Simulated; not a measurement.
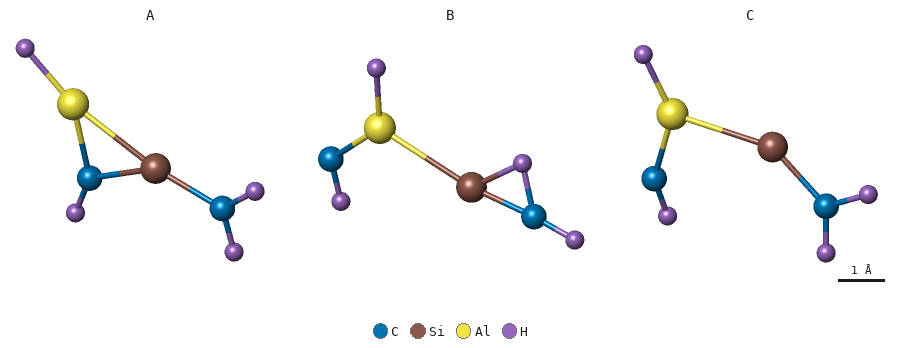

3 geometries from one relaxation of C₂H₄AlSi (charge −1), in shuffled order. Style: ball-and-stick. Shown at a tilt.



All numbers below come from RKS PBE-D4/def2-SVPD. Settings: force threshold 0.03 eV/Å; at most 250 steps.

> Order the frames from highest to lowest energy.

B, C, A. They are steps 0, 9, 21, at +4.746 eV, +2.129 eV relative to the last. The energy falls by 4.746 eV in 21 geometry steps. The largest force component goes from 7.1 to 0.017 eV/Å. The atom that moves furthest after the best rigid fit is a C atom (1.52 Å). By element the largest moves are C 1.52 Å, H 1.36 Å, Al 0.59 Å, Si 0.55 Å. Some distances before and after: C–Si 3.654 → 1.840 Å, H–Si 1.420 → 2.514 Å, Al–Si 2.464 → 2.314 Å, C–Si 1.614 → 1.757 Å. New bonds form, among them: C–Si (3.65 → 1.84 Å). Bonds break, among them: H–Si (1.42 → 2.51 Å). Bond angles that change, for instance: Si–Al–C 116.2° → 50.8°, Si–C–H 58.3° → 121.5°, Si–Al–H 110.6° → 164.2°.

The run behind this (8 atoms in its input) took 52 s of wall time on 2 threads of Arm Neoverse V1. Command: `dft run in.yaml --threads 2 --pin off --events-out ev --progress --plain --max-ram 4352MiB`. The host was shared with other jobs. The program was a development build.
